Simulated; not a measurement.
**1T-TaSe2 bilayer (AA) in a perpendicular field**

What dipole does a perpendicular field induce in the 1T-TaSe2 bilayer (AA)? A positive field points along +c.

Method: plane-wave DFT, PBE-D4, built-in PAW.

## Step 1: The starting structure

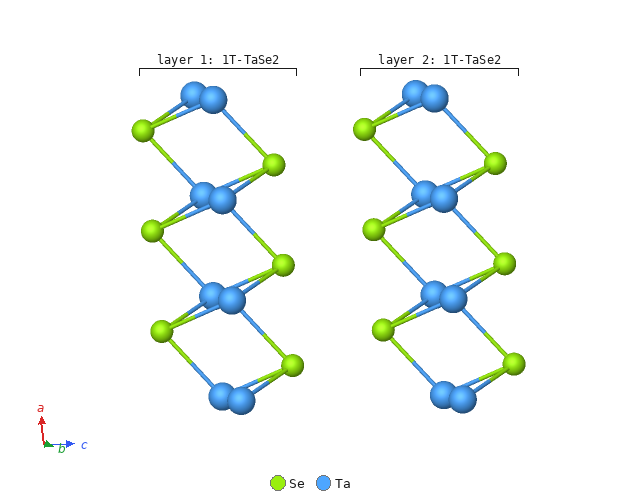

The starting structure, seen from the side, with the c axis across the page (selenium green, tantalum blue). 3×1×1 cells are drawn. Some periodic images of atoms are drawn too.

The cell holds 6 atoms: 4 Se and 2 Ta. Cell: a = 3.470 Å, b = 3.470 Å, c = 52.235 Å, α = 90.0°, β = 90.0°, γ = 120.0°. Regions: layer 1: 1T-TaSe2, 3 atoms (2 Se and 1 Ta); layer 2: 1T-TaSe2, 3 atoms (2 Se and 1 Ta). Vacuum lies along c.

## Step 2: Relaxation

The starting cell is a guess, so the in-plane lattice and the atoms are relaxed first, with the slab cut off from its images along the normal.

Contents of input.yaml:

```yaml
crystal:
  lattice:
    - [3.47, 0.0, 0.0]
    - [-1.735, 3.0051081511, 0.0]
    - [0.0, 0.0, 52.2353743538]
  atoms:
    - { symbol: Se, position: [0.6666666667, 0.3333333333, 0.3981975865] }
    - { symbol: Ta, position: [0.0, 0.0, 0.4342621043], spin: 1.0 }
    - { symbol: Se, position: [0.3333333333, 0.6666666667, 0.4703266221] }
    - { symbol: Se, position: [0.6666666667, 0.3333333333, 0.5296733779] }
    - { symbol: Ta, position: [0.0, 0.0, 0.5657378957], spin: 1.0 }
    - { symbol: Se, position: [0.3333333333, 0.6666666667, 0.6018024135] }
  periodic: [true, true, false]
magnetization:
  spin_polarized: true
kpoints:
  mp_grid: { grid: [12, 12, 1] }
hamiltonian:
  xc: pbe
  dispersion: d4
scf:
  occupations: { method: fermi_dirac, width: 0.05 }
  convergence: { dr2_threshold: 1.0e-09 }
relax:
  f_tol: 0.004
  max_steps: 90
  cell: {}
output:
  write_potential: true
  write_density: true
  volumetric_format: npy
```

The run is started by

```
dft run input.yaml --threads 4 --pin off --max-ram 12288MiB --backend cpu --events-out ev --progress --plain --runs-dir out
```

Numbers of over 12 decimals in the logs are rounded to 6 here.

The log of the run:

```text
Warning: relax.cell: scf.convergence.dr2_threshold = 1e-9 eV is looser than the 1.40905046054e-10 eV advised for a relaxation that steers and ends on the stress (1e-10 eV for each atom of the cell: 6, times the square of relax.cell.stress_2d_tol = 0.05 N/m over 20.6 Å (the atoms' height at the walk's start and 5 Å past either face), 2.423e-2 GPa, over a crystal's default 0.05). What an SCF threshold leaves in a stress goes as its square root, and in the free energy as the threshold itself, and one threshold admits the most on a small cell: [figures from the program's tests cut] Set scf.convergence.dr2_threshold to 1.40905046054e-10 eV or tighter. [rest of the remark cut]
Engine: dft, aarch64-unknown-linux-gnu
Pseudopotentials: kind: paw
Pseudopotential: Se, paw, valence charge 16, recommended cutoff 420 eV (normal), Se.paw
Pseudopotential: Ta, paw, valence charge 13, recommended cutoff 420 eV (normal), Ta.paw
Functional definition: PBE
  parameter kappa = 0.804
  parameter beta = 0.066725
  exchange = pbe_x(kappa = kappa, mu = beta*pi^2/3)
  correlation = pbe_c(beta = beta)
Crystal: 6 atoms, lattice volume = 544.696 Å³
Basis set: ecut = 420 eV, 10609 PW (Γ), exchange–correlation on 48×48×720 points (8 copies of the dense FFT grid, shifted against one another)
Bands: 56, of which v1, the nominal top of the filled ones, is band 45 counted from 1 (44 counted from 0)
Symmetry: 12 space group operations
Space group: P-3m1 (ITA 164), of the structure as read, at distance tolerance 8.2e-5 Å
Magnetic group: BNS 164.85 (UNI 1315), of the structure as read, at distance tolerance 8.2e-5 Å
k-points: 19 of 144
Non-local potential: Se, projectors of the file, l = 0: 2, l = 1: 2, l = 2: 3, l = 3: 1
Non-local potential: Ta, projectors of the file, l = 0: 3, l = 1: 2, l = 2: 2, l = 3: 1
PAW form: soft (Blöchl's): semilocal exchange-correlation on the pseudo side does not see the compensation charge
PAW one-centre angular grid: Se, 590 points (default); XC on 64 Gauss nodes
PAW one-centre angular grid: Ta, 590 points (default); XC on 64 Gauss nodes
Initial density: superposition of atomic densities (neutral atoms: chi_scale 0, normalization atom)
Starting moments: Σ|m| = 2 μB on 2 of 6 sites
Initial wavefunctions: pseudopotential atomic-orbital guess
Functional: x = pbe(κ = 0.804, μ = 0.219515), c = pbe(β = 0.066725)
iter 1 solved again at ethr=2.81e-3 eV; its pass at ethr=3.10e-3 eV (dr2=2.53e0 eV) is discarded
SCF iter   1: F=—  HF=-41746.766187 eV  |F-HF|=—  |Δ(HF+E_count)|=         —  Δρ=1.09e-2 (↑1.09e-2 ↓8.01e-3)  dr2=2.51e0  dr2_m=7.36e-2  M=0.921 μB ∫|m|=1.331 μB  β_m=0.30  ethr=2.81e-3  ⟨swp⟩=1.9  Hψ=13910  notcnv=0
Mixer restart at iter 1: flushing history
preconditioner: auto → LDOS  [metal: Δε(μ)=0.033 eV  Ē_g=8.333 eV  σ=0.050 eV  W_gap=0.16  n_scr=32 (ndim 8)  ℏωp=9.3 eV  f_vac=0.724  D(μ)=3.12/eV (n_scr^D=16)]
spin=Collinear: LDOS preconditioning applied to the charge; magnetization (m = ρ↑ − ρ↓) channel mixes plain (no charge-response kernel on spin).
SCF iter   2: F=—  HF=-41746.346148 eV  |F-HF|=—  |Δ(HF+E_count)|=   4.20e-1  Δρ=7.55e-3 (↑7.55e-3 ↓5.34e-3)  dr2=9.84e-1  dr2_m=4.34e-2  M=0.828 μB ∫|m|=1.221 μB  β_m=0.52  ethr=2.79e-3  ⟨swp⟩=2.9  Hψ=3251  notcnv=0
SCF iter   3: F=—  HF=-41746.203028 eV  |F-HF|=—  |Δ(HF+E_count)|=   1.43e-1  Δρ=2.54e-3 (↑2.54e-3 ↓1.74e-3)  dr2=4.39e-2  dr2_m=1.18e-2  M=0.570 μB ∫|m|=0.878 μB  β_m=0.58  ethr=1.09e-3  ⟨swp⟩=4.1  Hψ=4071  notcnv=0  defer=10
SCF iter   4: F=—  HF=-41746.283611 eV  |F-HF|=—  |Δ(HF+E_count)|=         —  Δρ=2.05e-3 (↑2.05e-3 ↓2.05e-3)  dr2=1.90e-3  dr2_m=2.01e-2  M=0.192 μB ∫|m|=0.378 μB  β_m=0.58  ethr=4.88e-5  ⟨swp⟩=3.0  Hψ=4433  notcnv=0  defer=73
SCF iter   5: F=—  HF=-41746.287830 eV  |F-HF|=—  |Δ(HF+E_count)|=   4.22e-3  Δρ=1.22e-3 (↑1.22e-3 ↓1.21e-3)  dr2=2.92e-4  dr2_m=7.25e-3  M=0.124 μB ∫|m|=0.252 μB  β_m=0.79  ethr=2.11e-6  ⟨swp⟩=3.3  Hψ=4509  notcnv=0  defer=73
SCF iter   6: F=—  HF=-41746.292209 eV  |F-HF|=—  |Δ(HF+E_count)|=   4.38e-3  Δρ=1.76e-4 (↑1.52e-4 ↓1.76e-4)  dr2=5.56e-5  dr2_m=1.27e-4  M=0.020 μB ∫|m|=0.048 μB  β_m=0.82  ethr=3.25e-7  ⟨swp⟩=4.3  Hψ=5416  notcnv=0  defer=77
SCF iter   7: F=—  HF=-41746.292434 eV  |F-HF|=—  |Δ(HF+E_count)|=   2.25e-4  Δρ=5.33e-5 (↑5.33e-5 ↓5.25e-5)  dr2=8.07e-6  dr2_m=1.29e-5  M=0.006 μB ∫|m|=0.015 μB  β_m=0.83  ethr=6.18e-8  ⟨swp⟩=3.4  Hψ=4654  notcnv=0  defer=79
SCF iter   8: F=—  HF=-41746.292459 eV  |F-HF|=—  |Δ(HF+E_count)|=   2.54e-5  Δρ=1.32e-5 (↑1.32e-5 ↓6.57e-6)  dr2=4.46e-6  dr2_m=2.23e-7  M=0.000 μB ∫|m|=0.002 μB  β_m=0.75  ethr=8.96e-9  ⟨swp⟩=3.9  Hψ=5058  notcnv=0  defer=79
SCF iter   9: F=—  HF=-41746.292459 eV  |F-HF|=—  |Δ(HF+E_count)|=   2.42e-7  Δρ=4.02e-6 (↑3.71e-6 ↓4.02e-6)  dr2=8.97e-8  dr2_m=6.65e-8  M=-0.000 μB ∫|m|=0.000 μB  β_m=0.88  ethr=4.96e-9  ⟨swp⟩=3.3  Hψ=4076  notcnv=0  defer=79
SCF iter  10: F=—  HF=-41746.292460 eV  |F-HF|=—  |Δ(HF+E_count)|=   3.14e-7  Δρ=6.21e-7 (↑5.50e-7 ↓6.21e-7)  dr2=7.83e-9  dr2_m=9.82e-10  M=-0.000 μB ∫|m|=0.000 μB  β_m=0.82  ethr=9.97e-11  ⟨swp⟩=4.0  Hψ=4672  notcnv=0  defer=79
SCF iter  11: F=—  HF=-41746.292460 eV  |F-HF|=—  |Δ(HF+E_count)|=   1.57e-9  Δρ=2.55e-7 (↑2.55e-7 ↓2.33e-7)  dr2=6.96e-10  dr2_m=2.22e-10  M=-0.000 μB ∫|m|=0.000 μB  β_m=0.83  ethr=8.70e-12  ⟨swp⟩=3.2  Hψ=4337  notcnv=0  defer=79
SCF iter  12: F=-41746.292460 eV  HF=-41746.292460 eV  |F-HF|=1.16e-10  |Δ(HF+E_count)|=   4.38e-9  Δρ=8.34e-8 (↑7.88e-8 ↓8.34e-8)  dr2=2.63e-11  dr2_m=2.87e-11  M=-0.000 μB ∫|m|=0.000 μB  ethr=1.00e-12  ⟨swp⟩=7.4  Hψ=14561  notcnv=0
WARN: the starting moments were not kept: the SCF closed with an absolute magnetisation of 1.5e-5 μB, where they sum to 2 μB in size (2 sites). That is at most 0.1 of that sum. Measured as dr2_m measures the in/out step, that magnetisation stands 1.0e-11 eV from none, at or under the dr2_threshold of 1.0e-9 eV: it is no larger than a step whose dr2_m would equal this threshold. The system may hold no moment; this SCF [...]
SCF 1 converged in 12 iterations: F = -41746.292460 eV  dr2 = 2.63e-11
  greatest PAW one-centre occupation: 1.000 electrons in one spin orbital (limit 2), on the Se atom at site 3 (counted from 0), in its partial waves of l = 2
relax step   1: F+E_penalty+E_count = -41746.29245971 eV  Δ(F+E_penalty+E_count) = +0.000e0 eV  max|allowed force component| = 2.332e0 eV/Å  Δτ_max = 0.0000 Å  P = -11.664 N/m  Ω = 544.696 Å³  fix = [c, alpha, beta]  reactions: c -0.000 N/m  (12 SCF iters, accepted)
Crystal: 6 atoms, lattice volume = 535.976 Å³
[...]
relax step   6: F+E_penalty+E_count = -41747.47736172 eV  Δ(F+E_penalty+E_count) = -6.977e-3 eV  max|allowed force component| = 7.651e-3 eV/Å  Δτ_max = 0.0579 Å  P = +0.129 N/m  Ω = 539.273 Å³  energy of the carried Pulay correction = +1.766e-4 eV  fix = [c, alpha, beta]  reactions: c +0.000 N/m  (9 SCF iters, accepted)
[...]
relax step   7: F+E_penalty+E_count = -41747.47760441 eV  Δ(F+E_penalty+E_count) = -2.427e-4 eV  max|allowed force component| = 2.207e-2 eV/Å  Δτ_max = 0.0163 Å  P = -0.069 N/m  Ω = 539.755 Å³  energy of the carried Pulay correction = +1.608e-4 eV  fix = [c, alpha, beta]  reactions: c -0.000 N/m  (8 SCF iters, accepted)
[...]
relax step   8: F+E_penalty+E_count = -41747.47764748 eV  Δ(F+E_penalty+E_count) = -4.307e-5 eV  max|allowed force component| = 1.210e-3 eV/Å  Δτ_max = 0.0015 Å  P = +0.000 N/m  Ω = 539.802 Å³  energy of the carried Pulay correction = +1.593e-4 eV  fix = [c, alpha, beta]  reactions: c +0.000 N/m  (6 SCF iters, accepted)
Initial wavefunctions: pseudopotential atomic-orbital guess (no wavefunctions were taken with the density)
iter 1 solved again at ethr=4.37e-7 eV; its pass at ethr=3.10e-3 eV (dr2=3.93e-4 eV) is discarded
SCF iter   1: F=—  HF=-41747.477575 eV  |F-HF|=—  |Δ(HF+E_count)|=         —  Δρ=2.73e-6 (↑2.72e-6 ↓2.73e-6)  dr2=2.89e-8  dr2_m=3.85e-12  M=-0.000 μB ∫|m|=0.000 μB  β_m=0.65  ethr=4.37e-7  ⟨swp⟩=6.6  Hψ=19704  notcnv=0
eigensolver tolerance schedule: the retry pair's looser diagonalisation over-reported the residual by 13620.98 of it (diagonalisation noise at an unbounded share of the residual, at the tolerance the schedule requests for it); recorded, not acted on — ethr = c·dr2/N_el stays at c = 1.0e-1
preconditioner: auto → LDOS  [metal: Δε(μ)=0.029 eV  Ē_g=8.823 eV  σ=0.050 eV  W_gap=0.15  n_scr=26 (ndim 8)  ℏωp=9.3 eV  f_vac=0.748  D(μ)=3.57/eV (n_scr^D=18)]
spin=Collinear: LDOS preconditioning applied to the charge; magnetization (m = ρ↑ − ρ↓) channel mixes plain (no charge-response kernel on spin).
SCF iter   2: F=—  HF=-41747.477459 eV  |F-HF|=—  |Δ(HF+E_count)|=   1.16e-4  Δρ=1.18e-6 (↑1.18e-6 ↓1.18e-6)  dr2=2.03e-8  dr2_m=1.56e-12  M=-0.000 μB ∫|m|=0.000 μB  β_m=0.42  ethr=3.21e-11  ⟨swp⟩=6.9  Hψ=8512  notcnv=0
SCF iter   3: F=—  HF=-41747.477459 eV  |F-HF|=—  |Δ(HF+E_count)|=   3.59e-9  Δρ=8.40e-7 (↑8.40e-7 ↓8.40e-7)  dr2=4.27e-9  dr2_m=1.23e-12  M=-0.000 μB ∫|m|=0.000 μB  β_m=0.71  ethr=2.25e-11  ⟨swp⟩=2.2  Hψ=3918  notcnv=0
SCF iter   4: F=-41747.477459 eV  HF=-41747.477459 eV  |F-HF|=4.32e-9  |Δ(HF+E_count)|=  1.46e-10  Δρ=1.68e-7 (↑1.68e-7 ↓1.65e-7)  dr2=2.98e-10  dr2_m=1.56e-13  M=-0.000 μB ∫|m|=0.000 μB  ethr=1.11e-12  ⟨swp⟩=16.0  Hψ=17745  notcnv=0
the starting moments were not kept: the SCF closed with an absolute magnetisation of 2.5e-6 μB, where they sum to 2 μB in size (2 sites). That is at most 0.1 of that sum. Measured as dr2_m measures the in/out step, that magnetisation stands 3.6e-13 eV from none, at or under the dr2_threshold of 1.0e-9 eV: it is no larger than a step whose dr2_m would equal this threshold.
SCF 9 converged in 4 iterations: F = -41747.477459 eV  dr2 = 2.98e-10
relax step   9: F+E_penalty+E_count = -41747.47745922 eV  Δ(F+E_penalty+E_count) = +1.883e-4 eV  max|allowed force component| = 1.171e-3 eV/Å  Δτ_max = 0.0000 Å  P = +0.005 N/m  Ω = 539.802 Å³  fix = [c, alpha, beta]  reactions: c +0.000 N/m  stress off target by 4.69e-3 N/m on what of the cell is left free  SCF on the basis re-selected at this cell (its energy is not comparable with the rows above)  (4 SCF iters)
basis re-selected at this cell: Δ(F+E_penalty+E_count) = +1.883e-4 eV, ΔP = +0.004 N/m vs the last step (what re-selecting the basis moved, of the pressure what is left beyond the Pulay correction that the steps carried, after the strain that the cell walked since its last selection, with what the two solves' SCF thresholds leave and, on support functions, any second-order correction that the steps lacked; it is no m [...]
WARN: The input density's exchange-correlation potential varies sharply where the density is thin. Do not read a vacuum level from v_tot or v_xc, or from such a field of the output density. On a cell that repeats whose density bears no net charge and no dipole along the vacuum's axis use v_es (v_loc + v_h of the components); under efield.dipole_correction with no amplitude use v_es + v_field, which holds any external [...]
SCF converged after 4 iterations
Magnetization: -0.0000 μB (45.0000 up, 45.0000 down)
Absolute magnetization: 0.0000 μB (∫|ρ↑−ρ↓|, with the PAW one-centre terms)
Spin contamination: 0.0000 ħ² per cell (⟨S²⟩ above its minimum at these occupations)
Per-site moments (μB) at R_I (Å): [(7.633739482844798e-8, 1.073756), (-5.762573155412773e-7, 1.070516), (6.326771328549121e-8, 1.070516), (6.32677134025231e-8, 1.070516), (-5.762573155777951e-7, 1.070516), (7.633739466192875e-8, 1.073756)]
Free energy (F): -41747.477459 eV
Harris-Foulkes:  -41747.477459 eV  (|F-HF|=4.32e-9)
Internal energy: -41747.448974 eV  (E = F + TS)
E sigma→0 (E₀):  -41747.463217 eV
Entropy (-TS):   -0.028485 eV (-4.748 meV/atom)
Fermi energy:    -4.722341 eV
--- Per-component energies (eV) ---
  E_band       = -3229.266509
  E_kinetic    = 1207.017942
  E_local      = -654613.055711  (includes V_loc(G=0)·N_el)
  E_nonlocal   = -2354.476074
  E_hartree    = 326341.914700
  E_xc         = -855.162306
  E_vxc        = -802.674340  (∫ρ·V_xc dr)
  E_paw        = -24438.127351  (= ΣΔE_a)
  E_vpaw       = 650.093003  (= ΣTr[D̂ρ^β])
  E_aug_tail   = -0.001994  (compensation charges beyond the density's cutoff)
  E_ewald      = 312966.368928
  E_disp       = -1.927108  (pairwise vdW)
  E_smearing   = -0.028485  (= −TS)
  E_closure    = 0.000000  (closes the sum)
  Σ components = -41747.477459   (vs F -41747.477459, Δ=0.00e0)
--- Forces (eV/Å), atoms counted from 1 ---
  atom   1  Se    -0.00000000     0.00000000     0.00117096
  atom   2  Ta    -0.00000000    -0.00000000    -0.00062908
  atom   3  Se     0.00000000    -0.00000000    -0.00064806
  atom   4  Se    -0.00000000     0.00000000     0.00064806
  atom   5  Ta     0.00000000     0.00000000     0.00062908
  atom   6  Se     0.00000000    -0.00000000    -0.00117096
  max |Σ_I F_I| component: 5.78e-19 eV/Å
--- 2D stress c σ (N/m, compression-positive) ---
        0.004689      -0.000000       0.000000
        0.000000       0.004689       0.000000
        0.000000       0.000000       0.000000
  P = ½ c Tr σ = 0.0047 N/m
--- Band table (eV; the first three rows and the last of 38) ---
  k-point 0 ↑: bands = [... 41 lower, -4.7916, -4.7841, -4.6810, -4.6810, -4.4678, -4.4678, -4.4571, -4.4571, ... 7 higher]
  k-point 1 ↑: bands = [... 41 lower, -5.7049, -5.3429, -5.2496, -4.7395, -4.4366, -4.0482, -3.9285, -3.8918, ... 7 higher]
  k-point 2 ↑: bands = [... 41 lower, -6.2070, -5.9001, -5.7944, -4.9210, -4.7098, -3.7807, -3.4135, -3.3472, ... 7 higher]
  k-point 18 ↓: bands = [... 41 lower, -8.0101, -8.0101, -7.9181, -3.4539, -3.4539, -3.2176, -3.2047, -3.0335, ... 7 higher]
  the weakly bound empty levels are not read free of the cell's end (no_gap_told)
--- Relaxed structure (8 steps of the walk, 8 accepted, 1 SCFs on fresh bases) ---
  F+E_penalty+E_count = -41747.47745922 eV   max|allowed force component| = 1.171e-3 eV/Å   (the final SCF, on the basis selected at the relaxed cell)
  cell:  # Å, volume = 539.8018 Å³
    - [3.454375, 0.0, 0]
    - [-1.727187, 2.991577, 0]
    - [0, 0, 52.2353743538]
  atoms:
    - { symbol: Se, position: [0.666667, 0.333333, 0.408276] }
    - { symbol: Ta, position: [6.7273403547454575e-18, 0, 0.440300] }
    - { symbol: Se, position: [0.333333, 0.666667, 0.472090] }
    - { symbol: Se, position: [0.666667, 0.333333, 0.527910] }
    - { symbol: Ta, position: [-6.727340354745458e-18, 0, 0.559700] }
    - { symbol: Se, position: [0.333333, 0.666667, 0.591724] }
```

Elapsed: 3 min, on 4 threads of Arm Neoverse V1, shared host; peak memory 1.6 GiB.

The steps of the relaxation:

```
step  energy less that of the first step (eV)  largest force component (eV/Å)  volume (Å³)
   1                                   0.0000                          2.3320       544.70
   2                                  -1.1227                          0.2738       535.98
   3                                  -1.1702                          0.0671       537.43
   4                                  -1.1728                          0.1155       537.65
   5                                  -1.1779                          0.1809       538.96
   6                                  -1.1849                          0.0077       539.27
   7                                  -1.1851                          0.0221       539.75
   8                                  -1.1852                          0.0012       539.80
  9*                                  -1.1850                          0.0012       539.80
```

Relaxation steps marked * repeat the geometry before them on a plane-wave basis chosen anew for their cell, so energy and pressure can jump there.

The run keeps the 12 symmetry operations that it works with, so distortions that break them were not tested.

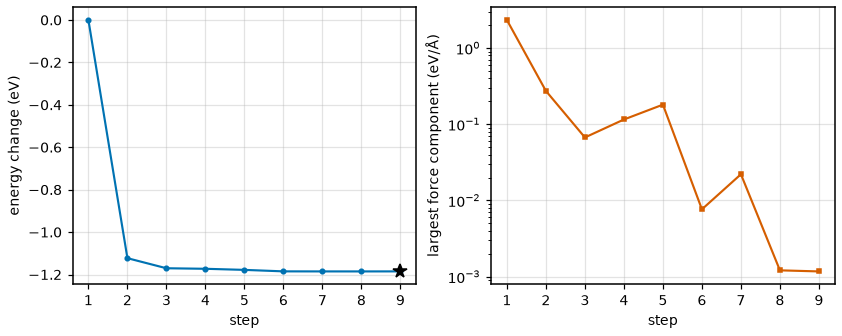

Energy and largest force along the relaxation. Stars mark steps on a basis chosen anew.

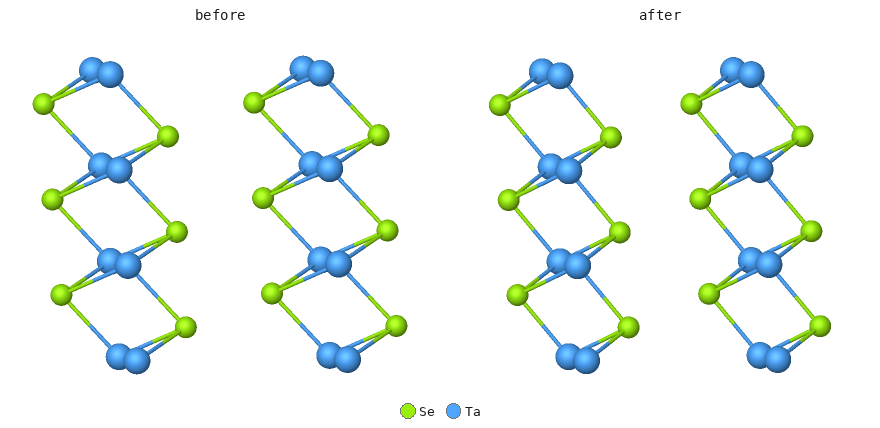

Before and after, at one scale.

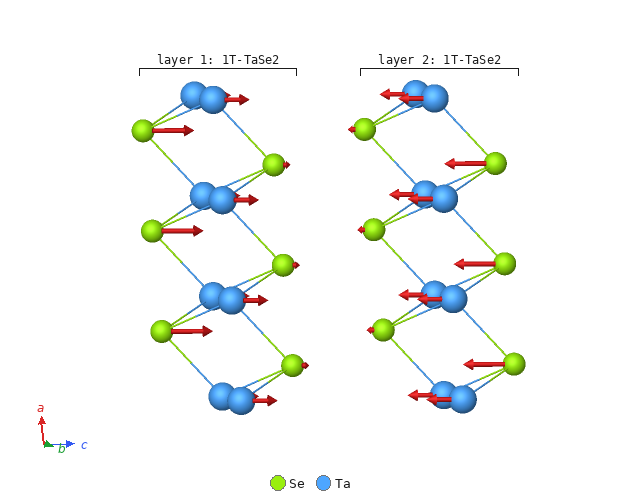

Displacements in the relaxation, exaggerated, measured against the changing cell; the longest in the cell stands for 0.53 Å. 3×1×1 cells are drawn. Some periodic images of atoms are drawn too.

| cell as run | before | after | change |
| --- | --- | --- | --- |
| a (Å) | 3.470 | 3.454 | -0.5 % |
| b (Å) | 3.470 | 3.454 | -0.5 % |

The atoms that moved most (Å, along periodic axes as changes of fractional coordinates times the final cell, across vacuum about the mean position):

```csv
atom,dx,dy,dz,length
Se6,0.000,0.000,-0.526,0.526
Se1,0.000,0.000,0.526,0.526
Ta5,0.000,0.000,-0.315,0.315
Ta2,0.000,0.000,0.315,0.315
Se3,0.000,0.000,0.092,0.092
Se4,0.000,0.000,-0.092,0.092
```

Final coordinates:

```xyz
6
Lattice="3.4544 0.0000 0.0000 -1.7272 2.9916 0.0000 0.0000 0.0000 52.2354" Properties=species:S:1:pos:R:3
Se    1.7272    0.9972   21.3264
Ta    0.0000    0.0000   22.9992
Se    0.0000    1.9944   24.6598
Se    1.7272    0.9972   27.5756
Ta    0.0000    0.0000   29.2361
Se    0.0000    1.9944   30.9089
```

Numbers from this step:

- energy at zero smearing: -41747.4632 eV

The lattice constant a goes from 3.470 to 3.454 Å.

(Part 1 of 3 ends here.)

[Logs are printed without paths, hosts, clocks, repeated set-up lines and the standing remarks that a program may print on its own settings, such as how far it seeks lower states.]

[Hosts, paths, dates, database ids (printed as entryN), source tags and the programs' standing remarks are cut or masked in the printed files.]

[Maps of the electrostatic potential energy from the program leave out the sawtooth potential of an applied field or a dipole correction, so their vacuum need not be flat; planar profiles and work functions include it.]
